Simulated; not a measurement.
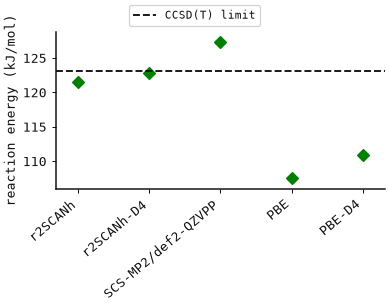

Electronic reaction energy of Si₂H₄OCl₂ ([SiH3]O[SiH](Cl)Cl) + CH₄ (C) → CH₄Cl₂Si (C[SiH](Cl)Cl) + SiH₄O (O[SiH3]) (SMILES in brackets) at several levels (functionals in def2-TZVPP unless a basis is named), isolated molecules at PBE0-D4 triple-zeta geometries, minima by their frequencies, no zero-point or thermal terms. The line is frozen-core CCSD(T) at the basis limit (MP2 extrapolated from triple and quadruple zeta, plus CCSD(T) less MP2 in a smaller set). No dispersion term is added to r2SCANh and PBE. The distance of SCS-MP2/def2-QZVPP to the limit includes basis error.

Q: What range do the values span, the line included?

A: From 107.5 kJ/mol (PBE) to 127.3 kJ/mol (SCS-MP2/def2-QZVPP).

Q: Give the values.

A:
```
             level  kJ/mol  less CCSD(T) limit
           r2SCANh   121.6                −1.6
        r2SCANh-D4   122.8                −0.3
SCS-MP2/def2-QZVPP   127.3                 4.1
               PBE   107.5               −15.6
            PBE-D4   110.9               −12.3
     CCSD(T) limit   123.2                 0.0
```

Caveats: one conformer of each flexible molecule.
